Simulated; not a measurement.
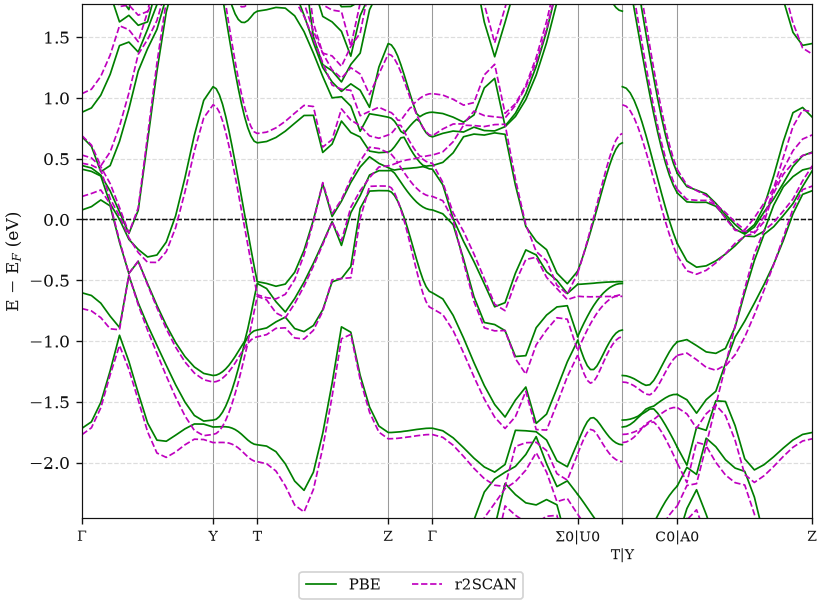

Band structures of Ti₂W, space group Fmmm (No. 69), 3 atoms in the cell, by two methods on the same cell. Each is counted from its own Fermi level.

> How do the methods compare?

Both give a metal. The 7 bands that come within 1 eV of the Fermi level differ by 0.09 eV on average and by 0.22 eV at most (between Y and C0).

Settings. PBE: DFT PBE, scalar-relativistic, plane waves, PAW, no spin polarisation, 18×18×18 k mesh, 420 eV cutoff, Gaussian smearing of 0.1 eV. r2SCAN: DFT r2SCAN, scalar-relativistic, plane waves, PAW, no spin polarisation, 18×18×18 k mesh, 500 eV cutoff, Gaussian smearing of 0.1 eV.

The structure is an invented one, so it need not be a known or stable phase. Spin-orbit coupling is left out, which matters for W.

Wall time of the runs with 3 atoms in the input: PBE single point, 3.2 min; r2SCAN single point, 6.6 min. They ran on one thread of AMD EPYC (Zen 3). The times give a sense of scale, and aren't a controlled comparison. The hosts were shared, and the program was a development build.
